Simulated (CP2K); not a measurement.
## Core excitations of Eigen cation

Wanted: line positions and strengths at the O K edge of Eigen cation.

Method: linear-response TDDFT with core-valence separation, all-electron GAPW, in CP2K 2026.2.

## (1) Starting point

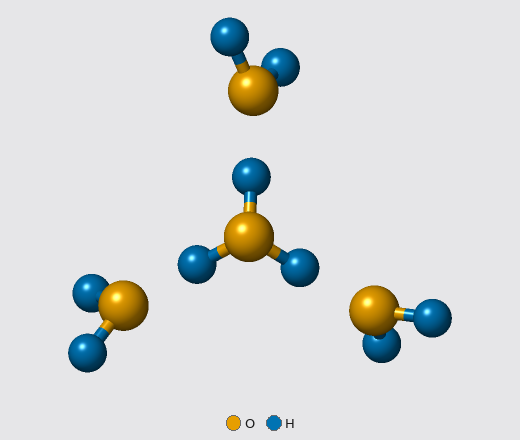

The cell as given, tilted (oxygen orange, hydrogen blue).

Bond lengths: O1–H5 1.008 Å, O1–H6 1.008 Å, O1–H7 1.008 Å, O2–H8 0.983 Å, O2–H9 0.984 Å, O3–H10 0.983 Å, O3–H11 0.984 Å, O4–H12 0.983 Å, O4–H13 0.984 Å. Angles: H5–O1–H6 104.9°, H5–O1–H7 104.9°, H6–O1–H7 104.9°, H8–O2–H9 99.0°, H10–O3–H11 99.0°, H12–O4–H13 99.0°.

## (2) Geometry

The start structure is a rough guess, built from the bonding pattern.

run.inp reads:

```
&GLOBAL
  PROJECT mol
  RUN_TYPE GEO_OPT
  PRINT_LEVEL LOW
  PREFERRED_DIAG_LIBRARY SCALAPACK
&END GLOBAL
&MOTION
  &GEO_OPT
    OPTIMIZER BFGS
    MAX_ITER 160
    MAX_FORCE 1.0E-3
    RMS_FORCE 6.0E-4
    MAX_DR 2.0E-2
    RMS_DR 1.0E-2
  &END GEO_OPT
&END MOTION
&FORCE_EVAL
  &DFT
    BASIS_SET_FILE_NAME BASIS_MOLOPT_UZH
    POTENTIAL_FILE_NAME POTENTIAL_UZH
    CHARGE 1
    &MGRID
      CUTOFF 320
      REL_CUTOFF 40
    &END MGRID
    &POISSON
      PERIODIC NONE
      PSOLVER WAVELET
    &END POISSON
    &SCF
      EPS_SCF 1.0E-6
      MAX_SCF 60
    &END SCF
    &XC
      &XC_FUNCTIONAL PBE
      &END XC_FUNCTIONAL
    &END XC
  &END DFT
  &SUBSYS
    &CELL
      ABC 12 12 12
      PERIODIC NONE
    &END CELL
    &TOPOLOGY
      &CENTER_COORDINATES
      &END CENTER_COORDINATES
    &END TOPOLOGY
    &COORD
      O     0.824800    0.466800    0.246800
      O    -0.018000    0.830800   -2.095600
      O     0.869400   -2.045200    0.378800
      O    -1.223200    1.004000    1.605600
      H     0.887200   -0.535900    0.326200
      H     0.533100    0.634000   -0.703200
      H     0.030000    0.722700    0.810900
      H    -0.479400    0.268000   -2.756100
      H     0.127400    1.630900   -2.649600
      H     0.209900   -2.733500    0.617900
      H     1.660100   -2.620600    0.270000
      H    -2.182400    1.077800    1.404700
      H    -1.239100    1.300100    2.543800
    &END COORD
    &KIND O
      BASIS_SET TZV2P-MOLOPT-PBE-GTH-q6
      POTENTIAL GTH-PBE-q6
    &END KIND
    &KIND H
      BASIS_SET TZV2P-MOLOPT-PBE-GTH-q1
      POTENTIAL GTH-PBE-q1
    &END KIND
  &END SUBSYS
&END FORCE_EVAL
```

On the command line:

```console
> OMP_NUM_THREADS=2 cp2k.psmp -i run.inp -o run.out
```

Numbers of over 12 decimals in the logs are rounded to 6 here.

The program printed:

```text
 [... set-up and first SCF ...]
    13 DIIS/Diag.  0.91E-06    1.8     0.00000043       -69.2734609767 -3.07E-12
  *** SCF run converged in    13 steps ***
  Electronic density on regular grids:        -31.9999999579        0.0000000421
  Core density on regular grids:               32.9999999989       -0.0000000011
  Total charge density on r-space grids:        1.0000000410
  Total charge density g-space grids:           1.0000000410
  Overlap energy of the core charge distribution:               9.74886e-08
[...]
Total charge density on r-space grids:        1.0000001413
  Total charge density g-space grids:           1.0000001413
  Overlap energy of the core charge distribution:               1.2122e-07
  Self energy of the core charge distribution:               -178.823398
  Core Hamiltonian energy:                                     52.024511
  Hartree energy:                                              74.565314
  Exchange-correlation energy:                                -17.049787
  Total energy:                                               -69.283360
 ENERGY| Total FORCE_EVAL ( QS ) energy [hartree]            -69.283360
```

Elapsed: 7.4 min, on 2 threads of Arm Neoverse V1, shared host; peak memory 1 GiB.

The optimisation converged. Bond lengths (Å): O–H 0.974 to 1.038.

## (3) O K edge, PBEh(45%), aug-cc-pVDZ

These atoms are excited: O1 (bonded to 3 H, gives 3 H bonds), O2 (bonded to 2 H, takes 1 H bond), O3 (bonded to 2 H, takes 1 H bond) and O4 (bonded to 2 H, takes 1 H bond).

run.inp reads:

```
&GLOBAL
  PROJECT mol
  RUN_TYPE ENERGY
  PRINT_LEVEL LOW
  PREFERRED_DIAG_LIBRARY SCALAPACK
&END GLOBAL
&FORCE_EVAL
  &DFT
    BASIS_SET_FILE_NAME EMSL_BASIS_SETS
    POTENTIAL_FILE_NAME POTENTIAL
    AUTO_BASIS RI_XAS MEDIUM
    CHARGE 1
    &MGRID
      CUTOFF 300
      REL_CUTOFF 50
      NGRIDS 5
    &END MGRID
    &QS
      METHOD GAPW
    &END QS
    &POISSON
      PERIODIC NONE
      PSOLVER WAVELET
    &END POISSON
    &SCF
      SCF_GUESS ATOMIC
      EPS_SCF 1.0E-07
      MAX_SCF 60
    &END SCF
    &XC
      &XC_FUNCTIONAL
        &HYB_GGA_XC_PBEH
          _BETA 0.45
        &END HYB_GGA_XC_PBEH
      &END XC_FUNCTIONAL
      &HF
        FRACTION 0.45
        &MEMORY
          MAX_MEMORY 4800
        &END MEMORY
      &END HF
    &END XC
    &XAS_TDP
      &DONOR_STATES
        DEFINE_EXCITED BY_INDEX
        ATOM_LIST 1 2 3 4
        STATE_TYPES 1s 1s 1s 1s
        N_SEARCH 4
        LOCALIZE
      &END DONOR_STATES
      TAMM_DANCOFF T
      N_EXCITED 24
      GRID O 150 200
      &KERNEL
        RI_REGION 3
        &XC_FUNCTIONAL
          &HYB_GGA_XC_PBEH
            _BETA 0.45
          &END HYB_GGA_XC_PBEH
        &END XC_FUNCTIONAL
        &EXACT_EXCHANGE
          FRACTION 0.45
        &END EXACT_EXCHANGE
      &END KERNEL
    &END XAS_TDP
    &LOCALIZE
    &END LOCALIZE
  &END DFT
  &SUBSYS
    &CELL
      ABC 14 14 14
      PERIODIC NONE
    &END CELL
    &TOPOLOGY
      &CENTER_COORDINATES
      &END CENTER_COORDINATES
    &END TOPOLOGY
    &COORD
      O     0.736524    0.373432    0.202096
      O    -0.058271    0.920050   -2.128090
      O     0.831310   -2.196590    0.373359
      O    -1.304890    1.005990    1.620807
      H     0.815979   -0.645628    0.327133
      H     0.484672    0.563073   -0.787318
      H    -0.054858    0.693977    0.780159
      H    -0.269983    0.247147   -2.799552
      H     0.359227    1.657083   -2.609027
      H     0.165220   -2.715672    0.859049
      H     1.671761   -2.679010    0.473603
      H    -2.147953    1.288486    1.224180
      H    -1.228737    1.487663    2.463601
    &END COORD
    &KIND O
      BASIS_SET aug-cc-pVDZ
      POTENTIAL ALL
    &END KIND
    &KIND H
      BASIS_SET aug-cc-pVDZ
      POTENTIAL ALL
    &END KIND
  &END SUBSYS
&END FORCE_EVAL
```

The program printed:

```text
[banner, memory and clock lines left out]
 [... set-up lines ...]
 [... banner ...]
 TOTAL NUMBERS AND MAXIMUM NUMBERS
  Total number of            - Atomic kinds:                                   2
                             - Atoms:                                         13
                             - Shell sets:                                    77
                             - Shells:                                        81
                             - Primitive Cartesian functions:                131
                             - Cartesian basis functions:                    181
                             - Spherical basis functions:                    173
  Maximum angular momentum of the orbital basis functions:                     2
 SCF PARAMETERS         Density guess:                                    ATOMIC
                        max_scf:                                              60
                        max_scf_history:                                       0
                        max_diis:                                              4
                        eps_scf:                                        1.00E-07
                        eps_scf_history:                                0.00E+00
                        eps_diis:                                       1.00E-01
                        eps_eigval:                                     1.00E-05
                        level_shift [a.u.]:                             0.000000
                        Mixing method:                           DIRECT_P_MIXING
                        No outer SCF
 Extrapolation method: initial_guess
 Number of electrons:                                                         40
 Number of occupied orbitals:                                                 20
 Number of molecular orbitals:                                                20
 Number of orbital functions:                                                173
 Number of independent orbital functions:                                    173
 SCF WAVEFUNCTION OPTIMIZATION
  Step     Update method      Time    Convergence         Total energy    Change
     1 P_Mix/Diag. 0.40E+00   11.1     0.38449963      -301.5266832448 -3.02E+02
     2 P_Mix/Diag. 0.40E+00    3.5     0.23152998      -303.1698097342 -1.64E+00
     3 P_Mix/Diag. 0.40E+00    3.5     0.14076703      -304.1945201054 -1.02E+00
     4 P_Mix/Diag. 0.40E+00    3.5     0.08665052      -304.8372044369 -6.43E-01
     5 DIIS/Diag.  0.59E-02    3.5     0.05657293      -305.2335561580 -3.96E-01
     6 DIIS/Diag.  0.18E-02    3.6     0.00147312      -305.8441300021 -6.11E-01
     7 DIIS/Diag.  0.47E-03    3.5     0.00056954      -305.8441397364 -9.73E-06
     8 DIIS/Diag.  0.76E-03    3.6     0.00064107      -305.8441397058  3.06E-08
     9 DIIS/Diag.  0.41E-03    3.6     0.00019922      -305.8441402533 -5.48E-07
    10 DIIS/Diag.  0.80E-04    3.6     0.00002480      -305.8441404807 -2.27E-07
    11 DIIS/Diag.  0.23E-04    3.6     0.00000608      -305.8441404830 -2.29E-09
    12 DIIS/Diag.  0.15E-05    3.6     0.00000072      -305.8441404832 -1.71E-10
    13 DIIS/Diag.  0.10E-05    3.6     0.00000047      -305.8441404832 -3.75E-12
    14 DIIS/Diag.  0.49E-06    3.5     0.00000014      -305.8441404832 -3.41E-13
    15 DIIS/Diag.  0.20E-06    3.6     0.00000009      -305.8441404832 -1.14E-13
  *** SCF run converged in    15 steps ***
  Electronic density on regular grids:        -32.4951664570        7.5048335430
  Core density on regular grids:               41.0000000000       -0.0000000000
  Hard and soft densities (Lebedev):         -164.4894544401     -156.9846194168
  Total Rho_soft + Rho1_hard - Rho1_soft      -40.0000014804
  Total charge density (r-space):               0.9999985196
  Total Rho_soft + Rho0_soft (g-space):         0.9999984191
  Overlap energy of the core charge distribution:               2.02944e-07
  Self energy of the core charge distribution:               -304.334747
  Core Hamiltonian energy:                                    -21.394821
  Hartree energy:                                              88.920607
  Exchange-correlation energy:                                -10.214064
  Hartree-Fock Exchange energy:                               -16.112183
  GAPW| Exc from hard and soft atomic rho1:                   -10.788267
  GAPW| local Eh = 1 center integrals:                        -31.920667
  Total energy:                                              -305.844140
  !===========================================================================!
  !                              XAS TDP                                      !
  !    Starting TDDFPT driven X-rays absorption spectroscopy calculations     !
  !===========================================================================!
  # Create and initialize the XAS_TDP environment
 LOCALIZE| The spread relative to a set of orbitals is computed
 LOCALIZE| Orbitals to be localized: Those with index between          1 and        4
 LOCALIZE| Spread defined by the Berry phase operator
 LOCALIZE| Optimal unitary transformation generated by Jacobi algorithm
  XAS_TDP| Reference calculation: Restricted Closed-Shell Kohn-Sham
  XAS_TDP| Tamm-Dancoff Approximation (TDA): On
  XAS_TDP| Transition Dipole Representation: VELOCITY
  XAS_TDP| EPS_PGF_XAS: 1.0E-05 (= EPS_PGF_ORB)
  XAS_TDP| EPS_FILTER: 1.0E-10
  XAS_TDP| Radial Grid(s) Info: Kind,  na,  nr
                                   O, 150, 200
  XAS_TDP| RI Region's Radius:  3.00 Ang
  XAS_TDP| XC Kernel Functional(s) used for the kernel:
 [... set-up lines ...]
  XAS_TDP| Exact Exchange Kernel: Yes
  EXACT_EXCHANGE| Scale: 0.450
  EXACT_EXCHANGE| Potential : Coulomb
  EXACT_EXCHANGE| EPS_SCREENING: 1.0E-08
  XAS_TDP| Overlap matrix occupation:  1.00
  # Localizing core orbitals for better identification
    Spread Functional     sum_in -w_i ln(|z_in|^2)    sum_in w_i(1-|z_in|^2)
                          sum_in w_i(1-|z_in|^2)/n
    Initial Spread (Berry) :                 0.2139701365        0.2138625754
                                             0.0534656438
    Localization by iterative Jacobi rotation
    Localization  for spin   1 converged in      2 iterations
    Spread Functional     sum_in -w_i ln(|z_in|^2)    sum_in w_i(1-|z_in|^2)
                          sum_in w_i(1-|z_in|^2)/n
    Total Spread (Berry) :                   0.2139539054        0.2138463606
                                             0.0534615901
  # Diagonalize localized MOs wrt the KS matrix in the subspace of each excited
    atom for better donor state identification.
  # Assign the relevant subset of the    4  lowest energy MOs to excited atoms
                    Associated    Associated        Distance to   MO spread (Ang^2)
  Spin  MO index    atom index     atom kind    MO center (Ang)   -w_i ln(|z_ij|^2)
     1         1             1             O          7.997E-05           1.498E-02
     1         2             2             O          9.186E-05           1.498E-02
     1         3             4             O          9.195E-05           1.498E-02
     1         4             3             O          9.247E-05           1.498E-02
  # Integrating the xc kernel on the atomic grids ...
      Excited atom, natoms in RI_REGION:
                 1                    7
                 2                    6
                 3                    5
                 4                    6
  # Computing the RI 3-center Coulomb integrals ...
  # Computing the RI 3-center Exchange integrals for batch    1(/   2) of 2 atoms of kind: O
  # Start of calculations for donor state of type 1s for atom   2 of kind O
    The following localized MO(s) have been associated with the donor state(s)
    based on the overlap with the components of a minimal STO basis:
                                             Spin   MO index     overlap(sum)
                                                1          2          0.99794
    The next best overlap for spin 1 is 0.00000 for MO with index    1
    Mulliken population analysis retricted to the associated MO(s) yields:
                                                  Spin  MO index     charge
                                                     1         2      0.998
    Calculations done:
    First singlet XAS excitation energy (eV):                531.008536
  # Start of calculations for donor state of type 1s for atom   3 of kind O
    The following localized MO(s) have been associated with the donor state(s)
    based on the overlap with the components of a minimal STO basis:
                                             Spin   MO index     overlap(sum)
                                                1          4          0.99795
    The next best overlap for spin 1 is 0.00000 for MO with index    1
    Mulliken population analysis retricted to the associated MO(s) yields:
                                                  Spin  MO index     charge
                                                     1         4      0.998
    Calculations done:
    First singlet XAS excitation energy (eV):                530.906291
  # Computing the RI 3-center Exchange integrals for batch    2(/   2) of 2 atoms of kind: O
  # Start of calculations for donor state of type 1s for atom   1 of kind O
    The following localized MO(s) have been associated with the donor state(s)
    based on the overlap with the components of a minimal STO basis:
                                             Spin   MO index     overlap(sum)
                                                1          1          0.99658
    The next best overlap for spin 1 is 0.00000 for MO with index    1
    Mulliken population analysis retricted to the associated MO(s) yields:
                                                  Spin  MO index     charge
                                                     1         1      0.997
    Calculations done:
    First singlet XAS excitation energy (eV):                532.695549
  # Start of calculations for donor state of type 1s for atom   4 of kind O
    The following localized MO(s) have been associated with the donor state(s)
    based on the overlap with the components of a minimal STO basis:
                                             Spin   MO index     overlap(sum)
                                                1          3          0.99793
    The next best overlap for spin 1 is 0.00000 for MO with index    1
    Mulliken population analysis retricted to the associated MO(s) yields:
                                                  Spin  MO index     charge
                                                     1         3      0.998
    Calculations done:
    First singlet XAS excitation energy (eV):                530.924308
  !===========================================================================!
  !     End of TDDFPT driven X-rays absorption spectroscopy calculations      !
  !===========================================================================!
 ENERGY| Total FORCE_EVAL ( QS ) energy [hartree]           -305.844140
```

The job ended after 76 s (2 threads; peak memory 1.9 GiB).

173 basis functions. The leading line of an atom is its first one with 35 % of the strongest within 2.5 eV of its lowest line over the strength cut. The first lines with a strength over 0.0015, states within 0.01 eV together:

| atom | energy (eV) | states | strength, one atom |
| --- | --- | --- | --- |
| O1 (bonded to 3 H, gives 3 H bonds) | 532.70 | 1 | 0.0024 |
|  | 533.91 | 1 | 0.0110 |
|  | 533.95 | 1 | 0.0121 |
|  | 534.78 | 1 | 0.0053 |
|  | 535.74 | 1 | 0.0029 |
|  | 536.16 | 1 | 0.0016 |
|  | 536.20 | 1 | 0.0017 |
| O2 (bonded to 2 H, takes 1 H bond) | 531.01 | 1 | 0.0120 |
|  | 532.45 | 1 | 0.0378 |
|  | 533.28 | 1 | 0.0067 |
|  | 533.93 | 1 | 0.0053 |
|  | 534.60 | 1 | 0.0074 |
|  | 534.99 | 1 | 0.0064 |
|  | 535.23 | 1 | 0.0030 |
| O3 (bonded to 2 H, takes 1 H bond) | 530.91 | 1 | 0.0115 |
|  | 532.35 | 1 | 0.0372 |
|  | 533.05 | 1 | 0.0068 |
|  | 533.74 | 1 | 0.0044 |
|  | 534.38 | 1 | 0.0078 |
|  | 534.69 | 1 | 0.0069 |
|  | 535.07 | 1 | 0.0032 |
| O4 (bonded to 2 H, takes 1 H bond) | 530.92 | 1 | 0.0115 |
|  | 532.37 | 1 | 0.0372 |
|  | 533.11 | 1 | 0.0069 |
|  | 533.74 | 1 | 0.0043 |
|  | 534.41 | 1 | 0.0080 |
|  | 534.80 | 1 | 0.0066 |
|  | 535.13 | 1 | 0.0035 |

On this uncorrected scale the thresholds (GW2X ionisation energy less its shift, from the run below) lie at O1 539.2, O2 538.6, O3 538.4 and O4 538.4 eV; lines above them are discretised continuum.

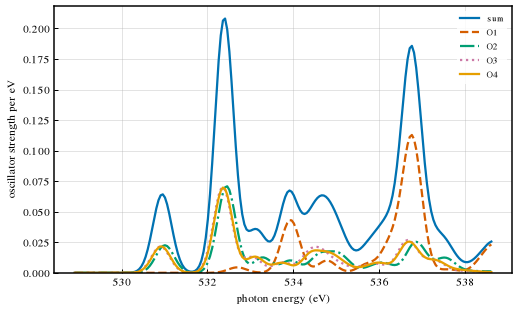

The O K spectrum of all atoms, Gaussian full width 0.5 eV.

(Part 1 of 2 ends here.)

[Banner, clock and machine lines of the logs are left out without a mark of their own.]

[Logs are printed without paths, hosts, clocks, repeated set-up lines and the standing remarks that a program may print on its own settings, such as how far it seeks lower states.]

[Hosts, paths, dates, database ids (printed as entryN), source tags and the programs' standing remarks are cut or masked in the printed files.]
